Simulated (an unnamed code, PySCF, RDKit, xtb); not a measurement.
# CH2BeO: from the formula to a structure, part 2 of 2

Given the formula CH2BeO and nothing else, which arrangement of the atoms is the most stable in the gas at 298.15 K, and what are its properties?

xtb, the unnamed code and PySCF; isolated molecules.

### 12 Density, orbitals and dipole (PBE0/def2-TZVPD)

input.yaml reads:

```yaml
crystal:
  periodic: [false, false, false]
  atoms:
    - symbol: C
      position_ang: [-0.071584, 0.040796, 1.003679]
    - symbol: Be
      position_ang: [0.897879, 0.721652, -0.166732]
    - symbol: O
      position_ang: [-0.546859, 0.000211, -0.170205]
    - symbol: H
      position_ang: [1.813551, 1.309056, -0.940292]
    - symbol: H
      position_ang: [-0.696015, -0.404335, 1.796441]
basis:
  gaussian: {orbitals: def2-TZVPD}
hamiltonian: {xc: pbe0}
output: {forces: true, orbitals: {seedname: orbitals}}
```

The run is started by

```
$ dft run input.yaml --threads 1 --pin off --max-ram 2610MiB --events-out events.jsonl --progress --plain --runs-dir runs
```

Standard output, cut to the lines that bear on the results:

```text
Warning: RAYON_NUM_THREADS=1 ignored (pool sized by the plan → 1); use --threads N
Functional definition: PBE0
  name "PBE0"
[...]
617 factors; their error is unknown
[...]
mean field -3513.66419870 eV, -129.1247776551 hartree, gradient 8.7e-6 eV, S^2 0.000000; 0 other end points of the search recorded, 0 dependent functions left out
[...]
reference -3513.66423450 eV, -129.1247789706 hartree; 10, 10 occupied and 107, 107 virtual orbitals, 617 factors
Total energy: -3513.66423450 eV, -129.1247789706 hartree
Atom 0 at    -0.071584     0.040796     1.003679 Å, force    -0.223827    -0.040988    -0.423794 eV/Å
Atom 1 at     0.897879     0.721652    -0.166732 Å, force    -0.143991    -0.078218     0.037910 eV/Å
Atom 2 at    -0.546859     0.000211    -0.170205 Å, force     0.288151     0.075197     0.410171 eV/Å
Atom 3 at     1.813551     1.309056    -0.940292 Å, force     0.013757     0.006944    -0.000476 eV/Å
Atom 4 at    -0.696015    -0.404335     1.796441 Å, force     0.065910     0.037065    -0.023811 eV/Å
Dipole moment:    -0.251898    -0.188327     0.372100 e Å
```

It took 4.2 s on 1 thread of Intel Xeon at 2.50GHz (Skylake/Cascade Lake), shared host.

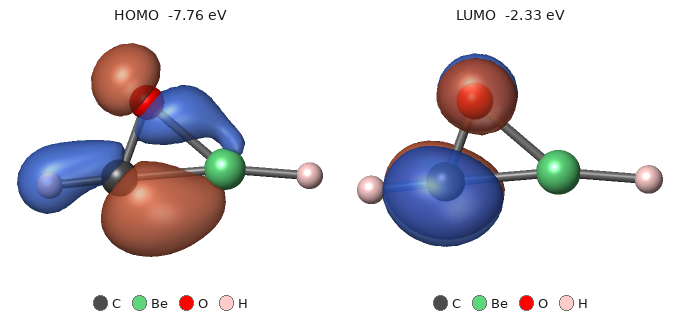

Frontier orbitals of this run, surfaces at ±0.2 Å^-3/2.

### 13 Frequencies after a tight-binding relaxation (GFN2-xTB)

start.xyz reads:

```xyz
5
c418
C     -0.071584     0.040796     1.003679
Be     0.897879     0.721652    -0.166732
O     -0.546859     0.000211    -0.170205
H      1.813551     1.309056    -0.940292
H     -0.696015    -0.404335     1.796441
```

The run is started by

```
$ xtb start.xyz --gfn 2 --ohess tight
```

Standard output, cut to the lines that bear on the results:

```text
* xtb version 6.7.1
[...]
          :  # basis functions                  14          :
[...]
          :  # electrons                        14          :
[...]
          :  Hamiltonian                  GFN2-xTB          :
[...]
          :  net charge                          0          :
          :  unpaired electrons                  0          :
[...]
   *** convergence criteria satisfied after 21 iterations ***
[...]
   *** GEOMETRY OPTIMIZATION CONVERGED AFTER 9 ITERATIONS ***
[...]
   *** convergence criteria satisfied after 3 iterations ***
[...]
         ::                     SUMMARY                     ::
         :::::::::::::::::::::::::::::::::::::::::::::::::::::
         :: total energy              -7.869655431166 Eh    ::
         :: gradient norm              0.000007290536 Eh/a0 ::
         :: HOMO-LUMO gap              2.421270260651 eV    ::
         ::.................................................::
         :: SCC energy                -7.938973015620 Eh    ::
         :: -> isotropic ES           -0.028681452377 Eh    ::
         :: -> anisotropic ES          0.000869298686 Eh    ::
         :: -> anisotropic XC         -0.004298058310 Eh    ::
         :: -> dispersion             -0.001391608189 Eh    ::
         :: repulsion energy           0.069317584453 Eh    ::
         :: add. restraining           0.000000000000 Eh    ::
         :: total charge              -0.000000000000 e     ::
         :::::::::::::::::::::::::::::::::::::::::::::::::::::
[...]
         7        2.0000           -0.3717527             -10.1159 (HOMO)
         8                         -0.2827727              -7.6946 (LUMO)
[...]
     #   Z          covCN         q      C6AA      α(0)
     1   6 C        2.620    -0.003    28.085     8.668
     2   4 Be       2.452     0.530    13.407     8.453
     3   8 O        1.578    -0.353    20.007     6.036
Molecule has the following symmetry elements: (sigma)
It seems to be the Cs point group
     4   1 H        0.887    -0.212    11.825     5.382
     5   1 H        0.923     0.038     2.479     2.463
[...]
          | TOTAL ENERGY               -7.869655431166 Eh   |
          | TOTAL ENTHALPY             -7.840506419660 Eh   |
          | TOTAL FREE ENERGY          -7.869353540245 Eh   |
          | GRADIENT NORM               0.000007283191 Eh/α |
[...]
```

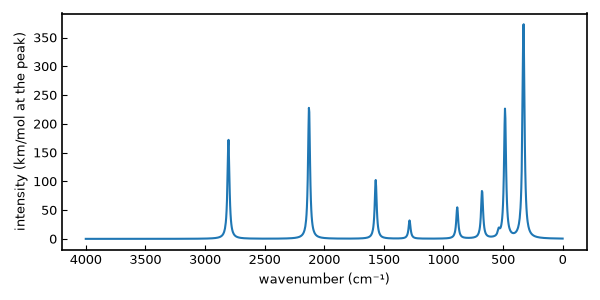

Harmonic infrared spectrum, unscaled, lines broadened by 10 cm⁻¹.

### 14 Electronic excitations (TD-PBE0/def2-SVPD)

An in-house driver calls PySCF's response routines at TD-PBE0/def2-SVPD; it has no typed input.

Standard output:

```text
coarse grid: 4480 points
cycle   1  E = -128.9060870663  dE =  3.145e-01  |g| = 5.295e-01  |ddm| = 2.939e+00
cycle   2  E = -128.7011546643  dE =  2.049e-01  |g| = 1.150e+00  |ddm| = 1.125e+00
cycle   3  E = -128.9652317868  dE = -2.641e-01  |g| = 3.327e-02  |ddm| = 7.509e-01
cycle   4  E = -128.9655290186  dE = -2.972e-04  |g| = 1.252e-02  |ddm| = 7.444e-02
cycle   5  E = -128.9655670292  dE = -3.801e-05  |g| = 3.585e-03  |ddm| = 1.998e-02
cycle   6  E = -128.9655701561  dE = -3.127e-06  |g| = 6.529e-04  |ddm| = 4.352e-03
final grid: 44192 points
cycle   7  E = -128.9815360026  dE = -1.484e-05  |g| = 7.968e-03  |ddm| = 3.096e-02
cycle   8  E = -128.9815015324  dE =  3.447e-05  |g| = 1.544e-02  |ddm| = 1.672e-02
cycle   9  E = -128.9815486491  dE = -4.712e-05  |g| = 1.150e-03  |ddm| = 1.050e-02
cycle  10  E = -128.9815489413  dE = -2.922e-07  |g| = 1.490e-04  |ddm| = 1.253e-03
cycle  11  E = -128.9815489473  dE = -5.984e-09  |g| = 1.846e-05  |ddm| = 2.008e-04
cycle  12  E = -128.9815489474  dE = -9.317e-11  |g| = 4.069e-06  |ddm| = 4.273e-05
converged SCF energy = -128.9815489474

Static polarisability (au): isotropic 30.443, principal 25.078 29.140 37.109

Singlet excitations
state   eV       nm        f      main configurations
  1   3.2526    381.2   0.00231   H->L 0.98
  2   4.8893    253.6   0.00418   H-1->L 0.99
  3   6.3573    195.0   0.00133   H->L+1 0.95
  4   7.1578    173.2   0.02847   H->L+3 0.65, H->L+2 0.32
  5   7.3619    168.4   0.08362   H->L+2 0.64, H->L+3 0.32
  6   7.5104    165.1   0.16934   H-1->L+1 0.98
  7   8.1358    152.4   0.01758   H-3->L 0.94
  8   8.1436    152.2   0.10474   H-1->L+2 0.69, H-1->L+3 0.26

Triplet excitations (Tamm-Dancoff, eV): 2.2035 4.7621 6.1463
```

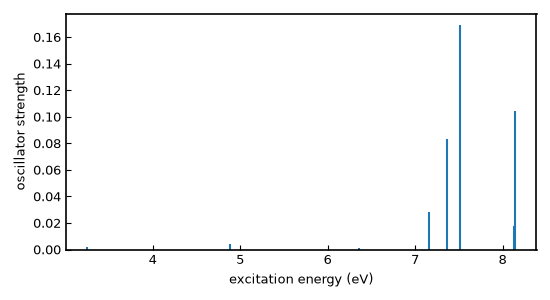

Vertical excitations as sticks.

The roots found:

```tsv
excited state	energy (eV)	strength
1	3.253	0.0023
2	4.889	0.0042
3	6.357	0.0013
4	7.158	0.0285
5	7.362	0.0836
6	7.510	0.1693
7	8.136	0.0176
8	8.144	0.1047
```

### 15 NMR shieldings (GIAO PBE0/pcSseg-1)

An in-house driver calls PySCF's response routines at GIAO PBE0/pcSseg-1; it has no typed input.

Standard output:

```text
coarse grid: 4480 points
cycle   1  E = -128.9783554320  dE =  3.313e-01  |g| = 5.585e-01  |ddm| = 1.954e+00
cycle   2  E = -128.7673338306  dE =  2.110e-01  |g| = 1.190e+00  |ddm| = 9.220e-01
cycle   3  E = -129.0401733791  dE = -2.728e-01  |g| = 4.080e-02  |ddm| = 6.177e-01
cycle   4  E = -129.0405619238  dE = -3.885e-04  |g| = 1.576e-02  |ddm| = 5.101e-02
cycle   5  E = -129.0406191333  dE = -5.721e-05  |g| = 4.395e-03  |ddm| = 1.551e-02
cycle   6  E = -129.0406235053  dE = -4.372e-06  |g| = 7.087e-04  |ddm| = 3.549e-03
final grid: 44192 points
cycle   7  E = -129.0568876497  dE = -1.714e-05  |g| = 9.176e-03  |ddm| = 1.270e-02
cycle   8  E = -129.0568438314  dE =  4.382e-05  |g| = 1.781e-02  |ddm| = 1.273e-02
cycle   9  E = -129.0569030604  dE = -5.923e-05  |g| = 1.181e-03  |ddm| = 8.561e-03
cycle  10  E = -129.0569033358  dE = -2.753e-07  |g| = 2.046e-04  |ddm| = 8.768e-04
cycle  11  E = -129.0569033461  dE = -1.029e-08  |g| = 2.216e-05  |ddm| = 1.602e-04
cycle  12  E = -129.0569033462  dE = -1.212e-10  |g| = 4.681e-06  |ddm| = 2.288e-05
converged SCF energy = -129.0569033462

GIAO shielding tensors (ppm)
atom      isotropic    diamagn.    paramagn.     s11        s22        s33       span
  0 C     -193.842     254.260    -448.102   -591.299   -118.284    128.058    719.357
  1 Be      99.074     146.607     -47.533     77.229    103.066    116.927     39.698
  2 O     -488.413     396.004    -884.417  -1473.932   -473.901    482.596   1956.528
  3 H       26.973      28.311      -1.338     26.676     26.737     27.506      0.830
  4 H       15.825      29.341     -13.516      0.226     23.053     24.195     23.969
```

Isotropic shieldings (absolute, not shifts):

```tsv
atoms	shielding (ppm)
C1	-193.8
Be2	99.1
O3	-488.4
H4	26.97
H5	15.82
```

### 16 The cation at the same geometry (PBE0/def2-TZVPD)

input.yaml reads:

```yaml
crystal:
  periodic: [false, false, false]
  atoms:
    - {symbol: C, position_ang: [-0.071584, 0.040796, 1.003679]}
    - {symbol: Be, position_ang: [0.897879, 0.721652, -0.166732]}
    - {symbol: O, position_ang: [-0.546859, 0.000211, -0.170205]}
    - {symbol: H, position_ang: [1.813551, 1.309056, -0.940292]}
    - {symbol: H, position_ang: [-0.696015, -0.404335, 1.796441]}
basis:
  gaussian:
    orbitals: def2-TZVPD
total_charge: 1
magnetization:
  spin_polarized: true
  initial_magnetization: 1
hamiltonian:
  xc: pbe0
```

The run is started by

```
$ dft run input.yaml --threads 1 --pin off --max-ram 2610MiB --events-out events.jsonl --progress --plain --runs-dir runs
```

Standard output:

```text
Warning: RAYON_NUM_THREADS=1 ignored (pool sized by the plan → 1); use --threads N
[... 2 set-up lines as earlier in the session ...]
  parameter a = 0.25
  parameter kappa = 0.804
  parameter beta = 0.06672455060314922
  exchange = (1 - a)*pbe_x(kappa = kappa, mu = beta*pi^2/3) + a*exact_x
  correlation = pbe_c(beta = beta)
617 factors; their error is unknown
mean field evaluation 1: about -3488.1103 eV, gradient 6.1e1 eV
mean field evaluation 2: about -3412.1058 eV, gradient 1.3e2 eV
mean field evaluation 4: about -3501.9851 eV, gradient 1.6e1 eV
mean field evaluation 8: about -3503.2361 eV, gradient 6.4e-1 eV
mean field evaluation 16: about -3503.2397 eV, gradient 3.6e-3 eV
mean field -3503.23972995 eV, -128.7416854946 hartree, gradient 4.6e-5 eV, S^2 0.757886; 0 other end points of the search recorded, 0 dependent functions left out
reference -3503.23976197 eV, -128.7416866712 hartree; 10, 9 occupied and 107, 108 virtual orbitals, 617 factors
Total energy: -3503.23976197 eV, -128.7416866712 hartree
```

Wall time 6.6 s (1 thread of Intel Xeon at 2.50GHz (Skylake/Cascade Lake), shared host).

Difference from the parent: 10.42 eV.

### 17 The anion at the same geometry (PBE0/def2-TZVPD)

Changes to input.yaml since step 16:

```diff
@@ -9,9 +9,6 @@
 basis:
-  gaussian:
-    orbitals: def2-TZVPD
-total_charge: 1
-magnetization:
-  spin_polarized: true
-  initial_magnetization: 1
-hamiltonian:
-  xc: pbe0
+  gaussian: {orbitals: def2-TZVPD}
+total_charge: -1
+magnetization: {spin_polarized: true, initial_magnetization: 1}
+hamiltonian: {xc: {name: PBE0}}
+scf: {lower_state_search: "off"}
```

The run is started by

```
$ dft run input.yaml --threads 1 --pin off --max-ram 2610MiB --events-out events.jsonl --progress --plain --runs-dir runs
```

Standard output, cut to the lines that bear on the results:

```text
Warning: RAYON_NUM_THREADS=1 ignored (pool sized by the plan → 1); use --threads N
[... 2 set-up lines as earlier in the session ...]
[...]
617 factors; their error is unknown
[...]
mean field -3513.78827564 eV, -129.1293373984 hartree, gradient 4.9e-6 eV, S^2 0.754271; 0 other end points of the search recorded, 0 dependent functions left out
reference -3513.78831346 eV, -129.1293387884 hartree; 11, 10 occupied and 106, 107 virtual orbitals, 617 factors
Total energy: -3513.78831346 eV, -129.1293387884 hartree
Checks for a lower state left out: stability, starts, cluster_reference, orbital_swaps, neighbouring_geometries, increment
```

Run time: 4.2 s. Hardware: 1 thread of Intel Xeon at 2.50GHz (Skylake/Cascade Lake), shared host.

Parent less the species with the added electron: 0.12 eV.

### 18 The triplet at the same geometry (PBE0/def2-TZVPD)

Changes to input.yaml since step 17:

```diff
@@ -10,5 +10,3 @@
   gaussian: {orbitals: def2-TZVPD}
-total_charge: -1
-magnetization: {spin_polarized: true, initial_magnetization: 1}
 hamiltonian: {xc: {name: PBE0}}
-scf: {lower_state_search: "off"}
+magnetization: {spin_polarized: true, initial_magnetization: 2}
```

The run is started by

```
$ dft run input.yaml --threads 1 --pin off --max-ram 2610MiB --events-out events.jsonl --progress --plain --runs-dir runs
```

Standard output, cut to the lines that bear on the results:

```text
Warning: RAYON_NUM_THREADS=1 ignored (pool sized by the plan → 1); use --threads N
[... 7 set-up lines as earlier in the session ...]
617 factors; their error is unknown
mean field evaluation 1: about -3508.7457 eV, gradient 2.6e1 eV
mean field evaluation 2: about -3507.0108 eV, gradient 3.4e1 eV
mean field evaluation 4: about -3511.4226 eV, gradient 1.8e0 eV
mean field evaluation 8: about -3511.4439 eV, gradient 3.4e-2 eV
mean field evaluation 16: about -3511.4439 eV, gradient 2.5e-5 eV
mean field -3511.44392748 eV, -129.0431841929 hartree, gradient 2.5e-5 eV, S^2 2.008179; 0 other end points of the search recorded, 0 dependent functions left out
reference -3511.44397203 eV, -129.0431858298 hartree; 11, 9 occupied and 106, 108 virtual orbitals, 617 factors
Total energy: -3511.44397203 eV, -129.0431858298 hartree
```

It took 5.7 s on 1 thread of Intel Xeon at 2.50GHz (Skylake/Cascade Lake), shared host.

It lies 2.22 eV above the singlet.

### 19 Stability of the closed-shell solution (PBE0/def2-SVP)

job.py reads:

```python
from pyscf import gto, dft

system = gto.M(
    atom=[
    ('C', (-0.071584, 0.040796, 1.003679)),
    ('Be', (0.897879, 0.721652, -0.166732)),
    ('O', (-0.546859, 0.000211, -0.170205)),
    ('H', (1.813551, 1.309056, -0.940292)),
    ('H', (-0.696015, -0.404335, 1.796441)),
],
    max_memory=1860,
    charge=0,
    verbose=3,
    basis='def2-svp',
)

calc0 = dft.RKS(system, xc='pbe0')
calc0 = calc0.density_fit(auxbasis='def2-universal-jkfit')
calc0.max_cycle = 100
calc0.grids.level = 3
calc0.kernel()
if not calc0.converged:
    calc0 = calc0.newton().run(calc0.mo_coeff, calc0.mo_occ)

e_tot = calc0.e_tot
print('E(%s) = %.9f' % ('PBE0', e_tot))
mo_i, mo_e, stable_i, stable_e = calc0.stability(internal=True, external=True, return_status=True)
print('stable: internal', stable_i, 'external', stable_e)
```

The run is started by

```
$ OMP_NUM_THREADS=1 python job.py
```

Standard output:

```text
converged SCF energy = -128.971442116709
E(PBE0) = -128.971442117
<class 'pyscf.df.df_jk.DFRKS'> wavefunction is stable in the internal stability analysis
<class 'pyscf.df.df_jk.DFRKS'> wavefunction is stable in the real -> complex stability analysis
<class 'pyscf.df.df_jk.DFRKS'> wavefunction is stable in the RHF/RKS -> UHF/UKS stability analysis
stable: internal True external True
```

### 20 Results

What follows sums up all 2 parts.

| quantity | value |
| --- | --- |
| lowest structure found | [BeH]1[CH][O]1 ‡, singlet, Cs |
| next finalist | [Be][O][CH2], triplet, 21.3 kcal/mol higher in G |
| share at equilibrium, among the finalists | 100.0 % |
| funnel | 19 starts, 13 minima at GFN2-xTB, 6 screening runs, 3 relaxed, 2 ranked |
| harmonic wavenumbers, lowest and highest (r2SCAN-D4/def2-TZVP) | 504 and 2967 cm⁻¹ |
| rotational constants, same geometry | 1.39, 0.708, 0.4691 cm⁻¹ |
| dipole moment (PBE0/def2-TZVPD) | 2.34 D |
| HOMO energy (PBE0/def2-TZVPD) | -7.76 eV |
| LUMO energy (PBE0/def2-TZVPD) | -2.33 eV |
| HOMO–LUMO gap (PBE0/def2-TZVPD) | 5.42 eV |
| lowest excitation (TD-PBE0/def2-SVPD) | 3.25 eV (f = 0.002) |
| lowest triplet excitation, same level, Tamm-Dancoff | 2.20 eV |
| vertical ionisation energy | 10.42 eV |
| vertical electron affinity | 0.12 eV |
| vertical triplet less singlet | +2.22 eV |

What this shows: `[BeH]1[CH][O]1` ‡ comes out lowest. The margin of 21.3 kcal/mol over the next finalist is beyond the usual error of the last level; it says nothing of structures that weren't ranked. r2SCAN-D4/def2-SVP, r2SCAN-D4/def2-TZVP, HF/def2-TZVPP and MP2/def2-TZVPP already put its bonding pattern lowest among the structures in one piece. Lowest found is not proven lowest: the search is finite, and each finalist counts with one conformer.

‡ marks the bonded skeleton alone, with all bonds drawn single: no Lewis structure was assigned that passes a check against the bond lengths.
